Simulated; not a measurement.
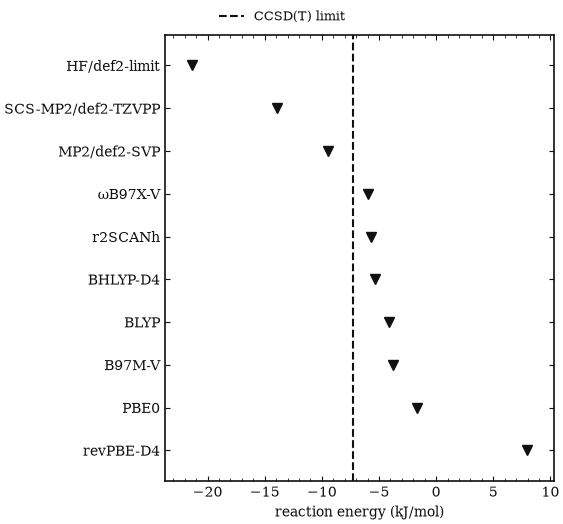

Electronic reaction energy of Si₂N₂H₇Cl (N[SiH2][SiH](N)Cl) + CH₄ (C) → CH₆ClNSi (C[SiH](N)Cl) + SiNH₅ (N[SiH3]) (SMILES in brackets) at several levels (functionals in def2-TZVPP unless a basis is named), isolated molecules at PBE0-D4 triple-zeta geometries, minima by their frequencies, no zero-point or thermal terms. The line is frozen-core CCSD(T) at the basis limit (MP2 extrapolated from triple and quadruple zeta, plus CCSD(T) less MP2 in a smaller set). No dispersion term is added to r2SCANh, BLYP and PBE0. The distance of SCS-MP2/def2-TZVPP and MP2/def2-SVP to the limit includes basis error.

**What do zero-point energy and temperature add?**

Zero-point change −4.1 kJ/mol; at 298.15 K and 1 bar the CCSD(T) limit plus thermal terms gives an enthalpy of reaction of −13.9 and a free energy of −19.6 kJ/mol (harmonic PBE0-D4 modes, ideal gas).

**Which level comes closest to the line (CCSD(T) limit), and which misses most?**

Closest ωB97X-V (−5.9 kJ/mol), against −7.2 kJ/mol; farthest revPBE-D4 (7.9 kJ/mol).

Caveats: one conformer of each flexible molecule.
